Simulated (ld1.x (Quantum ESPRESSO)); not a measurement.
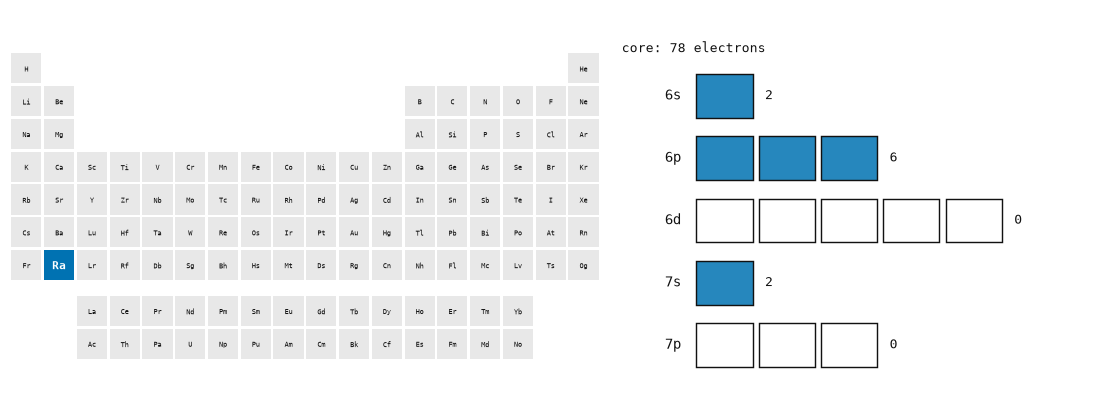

Left, the place of radium in the periodic table; right, the valence shells of the reference configuration: a box for each of the 2l + 1 orbitals, shaded by the share of the shell that is filled, with the electron count at the right.

**Ra: pseudopotential generation (part 1 of 2)**

- system: radium (Ra, Z = 88), core [Xe] 4f14 5d10, reference valence 6s2 6p6 6d0 7s2 7p0, valence charge 10.
- method: PAW potential, Wu–Cohen, fully relativistic, made with ld1.x (Quantum ESPRESSO) 7.5

## Input file
```
 &input
   title='Ra', zed=88., rel=2, dft='WC', iswitch=3,
   config='[Rn] 6d0 7s2 7p0', rel_dist='average',
   nld=5, rlderiv=5.15, eminld=-5.0, emaxld=5.0, deld=0.02
 /
 &inputp
   pseudotype=3, lpaw=.true., tm=.true., lloc=-1, rcloc=4.15,
   nlcc=.true., rcore=1.45,
   which_augfun='PSQ', rmatch_augfun_nc=.true.,
   file_pseudopw='Ra.UPF', file_wfcaegen='ae.wfc', file_wfcncgen='nc.wfc', file_beta='beta', file_chi='chi', file_wfcusgen='us.wfc'
 /
6
6S  1  0   2.00   0.00  2.20  2.45  0.0
7S  2  0   2.00   0.00  2.20  2.45  0.0
6P  2  1   6.00   0.00  3.40  3.60  0.0
7P  3  1   0.00   0.00  3.40  3.60  0.0
6D  3  2   0.00   0.00  4.00  4.75  0.0
6D  3  2   0.00   0.85  4.00  4.75  0.0
 &test
   configts(1)='6s2 6p6 6d0 7s2 7p0'
 /
```

## Input of the test run
```
 &input
   title='Ra', zed=88., rel=2, dft='WC', iswitch=2,
   config='[Rn] 6d0 7s2 7p0', rel_dist='average'
 /
 &test
   file_pseudo='Ra.UPF', nconf=8,
   configts(1)='6s2 6p6 6d0 7s2 7p0',
   configts(2)='6s2 6p6 6d0 7s1 7p0',
   configts(3)='6s2 6p6 6d0 7s0 7p0',
   configts(4)='6s2 6p6 6d0 7s1.5 7p0',
   configts(5)='6s2 6p6 6d1 7s1 7p0',
   configts(6)='6s2 6p6 6d0 7s1 7p1',
   configts(7)='6s2 6p5 6d0 7s2 7p0',
   configts(8)='6s1 6p6 6d0 7s2 7p0'
 /
```

Hardware: 1 CPU thread, shared host.

Launched with:
```bash
ld1.x < Ra.in > Ra.out
```

## Log
```
     Program LD1 v.7.5
 classical turning point too close to mesh           7           0          -1
 classical turning point too close to mesh           7           1           1
 classical turning point too close to mesh           7           1          -2
     --------------------------- All-electron run ----------------------------

     Ra
     dirac relativistic calculation

     atomic number is 88.00
     dft =WC   lsd =0 sic =0 latt =0  beta=0.20 tr2=1.0E-14
     Exchange-correlation= WC
                           (   1   4  11   4   0   0   0)
     mesh =1287 r(mesh) =  99.25211 a.u. xmin = -7.00 dx = 0.01250
     1 Ry =  13.60569312 eV, c = 137.03599908

     n l j   nl                  e(Ry)          e(Ha)          e(eV)
     Spin orbit split results
     1 0 0.5 1S 1( 2.00)     -7644.9645     -3822.4822   -104015.0406
     2 0 0.5 2S 1( 2.00)     -1403.4383      -701.7191    -19094.7503
     2 1 0.5 2P 1( 2.00)     -1351.1531      -675.5765    -18383.3743
     2 1 1.5 2P 1( 4.00)     -1125.0056      -562.5028    -15306.4803
     3 0 0.5 3S 1( 2.00)      -348.0266      -174.0133     -4735.1436
     3 1 0.5 3P 1( 2.00)      -324.3374      -162.1687     -4412.8357
     3 1 1.5 3P 1( 4.00)      -272.8594      -136.4297     -3712.4419
     4 0 0.5 4S 1( 2.00)       -85.3444       -42.6722     -1161.1699
     4 1 0.5 4P 1( 2.00)       -74.8328       -37.4164     -1018.1525
     4 1 1.5 4P 1( 4.00)       -61.7248       -30.8624      -839.8086
     3 2 1.5 3D 1( 4.00)      -234.7976      -117.3988     -3194.5843
     3 2 2.5 3D 1( 6.00)      -224.1285      -112.0642     -3049.4229
     5 0 0.5 5S 1( 2.00)       -17.7353        -8.8677      -241.3012
     5 1 0.5 5P 1( 2.00)       -13.8286        -6.9143      -188.1480
     5 1 1.5 5P 1( 4.00)       -10.9490        -5.4745      -148.9689
     4 2 1.5 4D 1( 4.00)       -44.8252       -22.4126      -609.8783
     4 2 2.5 4D 1( 6.00)       -42.3921       -21.1960      -576.7737
     6 0 0.5 6S 1( 2.00)        -2.5560        -1.2780       -34.7767
     5 2 1.5 5D 1( 4.00)        -5.2952        -2.6476       -72.0452
     5 2 2.5 5D 1( 6.00)        -4.8871        -2.4436       -66.4930
     4 3 2.5 4F 1( 6.00)       -20.2700       -10.1350      -275.7876
     4 3 3.5 4F 1( 8.00)       -19.6651        -9.8326      -267.5578
     6 1 0.5 6P 1( 2.00)        -1.5246        -0.7623       -20.7437
     6 1 1.5 6P 1( 4.00)        -1.1097        -0.5549       -15.0986
     6 2 1.5 6D 1( 0.00)        -0.1077        -0.0538        -1.4652
     6 2 2.5 6D 1( 0.00)        -0.0903        -0.0451        -1.2284
     7 0 0.5 7S 1( 2.00)        -0.2430        -0.1215        -3.3057
     7 1 0.5 7P 1( 0.00)        -0.0933        -0.0467        -1.2699
     7 1 1.5 7P 1( 0.00)        -0.0643        -0.0321        -0.8743
     Averaged results
     1 0     1S 1( 2.00)     -7644.9645     -3822.4822   -104015.0406
     2 0     2S 1( 2.00)     -1403.4383      -701.7191    -19094.7503
     2 1     2P 1( 6.00)     -1200.3881      -600.1940    -16332.1116
     3 0     3S 1( 2.00)      -348.0266      -174.0133     -4735.1436
     3 1     3P 1( 6.00)      -290.0188      -145.0094     -3945.9065
     4 0     4S 1( 2.00)       -85.3444       -42.6722     -1161.1699
     4 1     4P 1( 6.00)       -66.0941       -33.0471      -899.2566
     3 2     3D 1(10.00)      -228.3961      -114.1981     -3107.4875
     5 0     5S 1( 2.00)       -17.7353        -8.8677      -241.3012
     5 1     5P 1( 6.00)       -11.9089        -5.9544      -162.0286
     4 2     4D 1(10.00)       -43.3653       -21.6827      -590.0156
     6 0     6S 1( 2.00)        -2.5560        -1.2780       -34.7767
     5 2     5D 1(10.00)        -5.0504        -2.5252       -68.7139
     4 3     4F 1(14.00)       -19.9244        -9.9622      -271.0849
     6 1     6P 1( 6.00)        -1.2480        -0.6240       -16.9803
     6 2     6D 1( 0.00)        -0.0972        -0.0486        -1.3231
     7 0     7S 1( 2.00)        -0.2430        -0.1215        -3.3057
     7 1     7P 1( 0.00)        -0.0739        -0.0370        -1.0061

     final scf error:  9.7E-15 reached in  35 iterations

     Etot =  -50097.533741 Ry,  -25048.766871 Ha, -681611.670303 eV

     Ekin =   60095.987523 Ry,   30047.993762 Ha,  817647.564161 eV
     Encl = -128216.289379 Ry,  -64108.144689 Ha,-1744471.486659 eV
     Eh   =   18903.151374 Ry,    9451.575687 Ha,  257190.476659 eV
     Exc  =    -880.383260 Ry,    -440.191630 Ha,  -11978.224464 eV

     normalization and overlap integrals

     s(1S/1S) =  1.000000  <r> =   0.0146  <r2> =    0.0003  r(max) =   0.0087
     s(2S/2S) =  1.000000  <r> =   0.0604  <r2> =    0.0044  r(max) =   0.0516
     s(2P/2P) =  1.000000  <r> =   0.0492  <r2> =    0.0031  r(max) =   0.0382
     s(2P/2P) =  1.000000  <r> =   0.0589  <r2> =    0.0042  r(max) =   0.0461
     s(3S/3S) =  1.000000  <r> =   0.1572  <r2> =    0.0284  r(max) =   0.1455
     s(3P/3P) =  1.000000  <r> =   0.1480  <r2> =    0.0256  r(max) =   0.1350
     s(3P/3P) =  1.000000  <r> =   0.1656  <r2> =    0.0319  r(max) =   0.1530
     s(4S/4S) =  1.000000  <r> =   0.3436  <r2> =    0.1334  r(max) =   0.3280
     s(4P/4P) =  1.000000  <r> =   0.3430  <r2> =    0.1340  r(max) =   0.3239
     s(4P/4P) =  1.000000  <r> =   0.3786  <r2> =    0.1629  r(max) =   0.3580
     s(3D/3D) =  1.000000  <r> =   0.1431  <r2> =    0.0240  r(max) =   0.1177
     s(3D/3D) =  1.000000  <r> =   0.1484  <r2> =    0.0257  r(max) =   0.1222
     s(5S/5S) =  1.000000  <r> =   0.7321  <r2> =    0.5995  r(max) =   0.6857
     s(5P/5P) =  1.000000  <r> =   0.7679  <r2> =    0.6628  r(max) =   0.7119
     s(5P/5P) =  1.000000  <r> =   0.8495  <r2> =    0.8107  r(max) =   0.7868
     s(4D/4D) =  1.000000  <r> =   0.3779  <r2> =    0.1647  r(max) =   0.3448
     s(4D/4D) =  1.000000  <r> =   0.3889  <r2> =    0.1742  r(max) =   0.3535
     s(6S/6S) =  1.000000  <r> =   1.6769  <r2> =    3.1469  r(max) =   1.5260
     s(5D/5D) =  1.000000  <r> =   0.9795  <r2> =    1.0932  r(max) =   0.8695
     s(5D/5D) =  1.000000  <r> =   1.0106  <r2> =    1.1642  r(max) =   0.8915
     s(4F/4F) =  1.000000  <r> =   0.3851  <r2> =    0.1749  r(max) =   0.3043
     s(4F/4F) =  1.000000  <r> =   0.3907  <r2> =    0.1799  r(max) =   0.3120
     s(6P/6P) =  1.000000  <r> =   1.9159  <r2> =    4.1410  r(max) =   1.6865
     s(6P/6P) =  1.000000  <r> =   2.1777  <r2> =    5.3648  r(max) =   1.8873
     s(6D/6D) =  1.000000  <r> =   4.1078  <r2> =   20.4318  r(max) =   2.9232
     s(6D/6D) =  1.000000  <r> =   4.3742  <r2> =   23.2172  r(max) =   3.1117
     s(7S/7S) =  1.000000  <r> =   4.7019  <r2> =   24.9396  r(max) =   4.0966
     s(7P/7P) =  1.000000  <r> =   6.2121  <r2> =   44.1365  r(max) =   5.1948
     s(7P/7P) =  1.000000  <r> =   7.1119  <r2> =   58.0095  r(max) =   5.8134

     ------------------------ End of All-electron run ------------------------

     --------------------- Generating PAW atomic setup --------------------

      Generating local potential from pseudized AE potential:
      Matching radius rcloc =   4.1500

      Local pseudo, rcloc= 4.148 Estimated cut-off energy=     3.68 Ry

      Computing core charge for nlcc:

       r > 1.45 : true rho core
       r < 1.45 : rho core = a sin(br)/r    a=   8.08  b=   1.88

      Integrated core pseudo-charge :   7.84

     Fully relativistic calculation: |psi|^2

     Wfc 6S LC norm =  0.99978256 SC norm =  0.00021744 missing  0.00000000
     Speed at rcutus      0.425 a.u.,  v/c =  0.003099,  (v/c)^2 = -0.00000960

     Wfc 7S LC norm =  0.99997404 SC norm =  0.00002525 missing  0.00000071
     Speed at rcutus      0.274 a.u.,  v/c =  0.002001,  (v/c)^2 =  0.00000400

     Wfc 6P LC norm =  0.99983459 SC norm =  0.00016541 missing  0.00000000
     Speed at rcutus      0.187 a.u.,  v/c =  0.001364,  (v/c)^2 = -0.00000186

     Wfc 6P LC norm =  0.99987182 SC norm =  0.00012817 missing  0.00000001
     Speed at rcutus      0.196 a.u.,  v/c =  0.001430,  (v/c)^2 = -0.00000204

     Wfc 7P LC norm =  0.99998581 SC norm =  0.00001412 missing  0.00000006
     Speed at rcutus      0.248 a.u.,  v/c =  0.001808,  (v/c)^2 =  0.00000327

     Wfc 7P LC norm =  0.99998884 SC norm =  0.00000987 missing  0.00000129
     Speed at rcutus      0.169 a.u.,  v/c =  0.001233,  (v/c)^2 =  0.00000152

     Wfc 6D LC norm =  0.99996449 SC norm =  0.00003550 missing  0.00000001
     Speed at rcutus      0.223 a.u.,  v/c =  0.001631,  (v/c)^2 =  0.00000266

     Wfc 6D LC norm =  0.99996901 SC norm =  0.00002976 missing  0.00000122
     Speed at rcutus      0.236 a.u.,  v/c =  0.001722,  (v/c)^2 =  0.00000297
      Wfc-us  6S rcutus= 2.454  Estimated cut-off energy=     9.00 Ry
      Wfc-us  7S rcutus= 2.454  Estimated cut-off energy=    17.56 Ry
      Wfc-us  6P rcutus= 3.570  Estimated cut-off energy=     6.95 Ry
      Wfc-us  6P rcutus= 3.570  Estimated cut-off energy=     6.76 Ry
      Wfc-us  7P rcutus= 3.570  Estimated cut-off energy=    12.99 Ry
      Wfc-us  7P rcutus= 3.570  Estimated cut-off energy=    12.57 Ry
      Wfc-us  6D rcutus= 4.700  Estimated cut-off energy=     5.21 Ry
      Wfc-us  6D rcutus= 4.700  Estimated cut-off energy=     5.18 Ry
      Wfc-us  6D rcutus= 4.700  Estimated cut-off energy=     4.79 Ry
      Wfc-us  6D rcutus= 4.700  Estimated cut-off energy=     4.69 Ry

     Required augmentation: PSQ   radius:    4.750000
      Problem with multipole  3  1:  5  1 l3=  2      0.0000182

     Q pseudized with Bessel functions
     Expected ecutrho=      72.3435 due to l1=  0   l2=  2

     Estimated PAW energy = -918.726684 Ryd

     The PAW screened D coefficients
   -10.86093    -3.34563     0.00000     0.00000     0.00000     0.00000
     0.00000     0.00000     0.00000     0.00000
    -3.34563    -1.37312     0.00000     0.00000     0.00000     0.00000
     0.00000     0.00000     0.00000     0.00000
     0.00000     0.00000    -2.91501     0.00000    -1.84593     0.00000
     0.00000     0.00000     0.00000     0.00000
     0.00000     0.00000     0.00000    -2.79604     0.00000    -1.42504
     0.00000     0.00000     0.00000     0.00000
     0.00000     0.00000    -1.84593     0.00000    -2.76009     0.00000
     0.00000     0.00000     0.00000     0.00000
     0.00000     0.00000     0.00000    -1.42504     0.00000    -1.22055
     0.00000     0.00000     0.00000     0.00000
     0.00000     0.00000     0.00000     0.00000     0.00000     0.00000
    -0.34901     0.00000    -0.10052     0.00000
     0.00000     0.00000     0.00000     0.00000     0.00000     0.00000
     0.00000    -0.30682     0.00000    -0.11598
     0.00000     0.00000     0.00000     0.00000     0.00000     0.00000
    -0.10052     0.00000     0.08526     0.00000
     0.00000     0.00000     0.00000     0.00000     0.00000     0.00000
     0.00000    -0.11598     0.00000     0.06571

     The PAW descreened D coefficients (US)
    -6.13414    -1.50887     0.00000     0.00000     0.00000     0.00000
     0.00000     0.00000     0.00000     0.00000
    -1.50887    -0.66824     0.00000     0.00000     0.00000     0.00000
     0.00000     0.00000     0.00000     0.00000
     0.00000     0.00000    -3.70825     0.00000     0.49400     0.00000
     0.00000     0.00000     0.00000     0.00000
     0.00000     0.00000     0.00000    -2.92595     0.00000    -0.81708
     0.00000     0.00000     0.00000     0.00000
     0.00000     0.00000     0.49400     0.00000    -1.64453     0.00000
     0.00000     0.00000     0.00000     0.00000
     0.00000     0.00000     0.00000    -0.81708     0.00000    -0.59453
     0.00000     0.00000     0.00000     0.00000
     0.00000     0.00000     0.00000     0.00000     0.00000     0.00000
    -0.27473     0.00000    -0.20782     0.00000
     0.00000     0.00000     0.00000     0.00000     0.00000     0.00000
     0.00000     2.19774     0.00000    -0.18707
     0.00000     0.00000     0.00000     0.00000     0.00000     0.00000
    -0.20782     0.00000    -0.15439     0.00000
     0.00000     0.00000     0.00000     0.00000     0.00000     0.00000
     0.00000    -0.18707     0.00000    -0.14977

     ------------------- End of pseudopotential generation -------------------

 classical turning point too close to mesh           7           0          -1
 classical turning point too close to mesh           7           1           1
 classical turning point too close to mesh           7           1          -2
     --------------------------- All-electron run ----------------------------

     Ra
     dirac relativistic calculation

     atomic number is 88.00
     dft = SLA  PW   WCX  PBC   lsd =0 sic =0 latt =0  beta=0.20 tr2=1.0E-14
     Exchange-correlation=  SLA  PW   WCX  PBC
                           (   1   4  11   4   0   0   0)
     mesh =1287 r(mesh) =  99.25211 a.u. xmin = -7.00 dx = 0.01250
     1 Ry =  13.60569312 eV, c = 137.03599908

     n l j   nl                  e(Ry)          e(Ha)          e(eV)
     Spin orbit split results
     1 0 0.5 1S 1( 2.00)     -7644.9645     -3822.4822   -104015.0406
     2 0 0.5 2S 1( 2.00)     -1403.4383      -701.7191    -19094.7503
     2 1 0.5 2P 1( 2.00)     -1351.1531      -675.5765    -18383.3743
     2 1 1.5 2P 1( 4.00)     -1125.0056      -562.5028    -15306.4803
     3 0 0.5 3S 1( 2.00)      -348.0266      -174.0133     -4735.1436
     3 1 0.5 3P 1( 2.00)      -324.3374      -162.1687     -4412.8357
     3 1 1.5 3P 1( 4.00)      -272.8594      -136.4297     -3712.4419
     4 0 0.5 4S 1( 2.00)       -85.3444       -42.6722     -1161.1699
     4 1 0.5 4P 1( 2.00)       -74.8328       -37.4164     -1018.1525
     4 1 1.5 4P 1( 4.00)       -61.7248       -30.8624      -839.8086
     3 2 1.5 3D 1( 4.00)      -234.7976      -117.3988     -3194.5843
     3 2 2.5 3D 1( 6.00)      -224.1285      -112.0642     -3049.4229
     5 0 0.5 5S 1( 2.00)       -17.7353        -8.8677      -241.3012
     5 1 0.5 5P 1( 2.00)       -13.8286        -6.9143      -188.1480
     5 1 1.5 5P 1( 4.00)       -10.9490        -5.4745      -148.9689
     4 2 1.5 4D 1( 4.00)       -44.8252       -22.4126      -609.8783
     4 2 2.5 4D 1( 6.00)       -42.3921       -21.1960      -576.7737
     6 0 0.5 6S 1( 2.00)        -2.5560        -1.2780       -34.7767
     5 2 1.5 5D 1( 4.00)        -5.2952        -2.6476       -72.0452
     5 2 2.5 5D 1( 6.00)        -4.8871        -2.4436       -66.4930
     4 3 2.5 4F 1( 6.00)       -20.2700       -10.1350      -275.7876
     4 3 3.5 4F 1( 8.00)       -19.6651        -9.8326      -267.5578
     6 1 0.5 6P 1( 2.00)        -1.5246        -0.7623       -20.7437
     6 1 1.5 6P 1( 4.00)        -1.1097        -0.5549       -15.0986
     6 2 1.5 6D 1( 0.00)        -0.1077        -0.0538        -1.4652
     6 2 2.5 6D 1( 0.00)        -0.0903        -0.0451        -1.2284
     7 0 0.5 7S 1( 2.00)        -0.2430        -0.1215        -3.3057
     7 1 0.5 7P 1( 0.00)        -0.0933        -0.0467        -1.2699
     7 1 1.5 7P 1( 0.00)        -0.0643        -0.0321        -0.8743
     Averaged results
     1 0     1S 1( 2.00)     -7644.9645     -3822.4822   -104015.0406
     2 0     2S 1( 2.00)     -1403.4383      -701.7191    -19094.7503
     2 1     2P 1( 6.00)     -1200.3881      -600.1940    -16332.1116
     3 0     3S 1( 2.00)      -348.0266      -174.0133     -4735.1436
     3 1     3P 1( 6.00)      -290.0188      -145.0094     -3945.9065
     4 0     4S 1( 2.00)       -85.3444       -42.6722     -1161.1699
     4 1     4P 1( 6.00)       -66.0941       -33.0471      -899.2566
     3 2     3D 1(10.00)      -228.3961      -114.1981     -3107.4875
     5 0     5S 1( 2.00)       -17.7353        -8.8677      -241.3012
     5 1     5P 1( 6.00)       -11.9089        -5.9544      -162.0286
     4 2     4D 1(10.00)       -43.3653       -21.6827      -590.0156
     6 0     6S 1( 2.00)        -2.5560        -1.2780       -34.7767
     5 2     5D 1(10.00)        -5.0504        -2.5252       -68.7139
     4 3     4F 1(14.00)       -19.9244        -9.9622      -271.0849
     6 1     6P 1( 6.00)        -1.2480        -0.6240       -16.9803
     6 2     6D 1( 0.00)        -0.0972        -0.0486        -1.3231
     7 0     7S 1( 2.00)        -0.2430        -0.1215        -3.3057
     7 1     7P 1( 0.00)        -0.0739        -0.0370        -1.0061

     final scf error:  9.7E-15 reached in  35 iterations

     Etot =  -50097.533741 Ry,  -25048.766871 Ha, -681611.670303 eV

     Ekin =   60095.987523 Ry,   30047.993762 Ha,  817647.564161 eV
     Encl = -128216.289379 Ry,  -64108.144689 Ha,-1744471.486659 eV
     Eh   =   18903.151374 Ry,    9451.575687 Ha,  257190.476659 eV
     Exc  =    -880.383260 Ry,    -440.191630 Ha,  -11978.224464 eV

     normalization and overlap integrals
```

(Continued in part 2.) Outcome of the run: generated.

Timing: the calculation behind this took 2.2 s of wall time on one thread (processor not recorded).
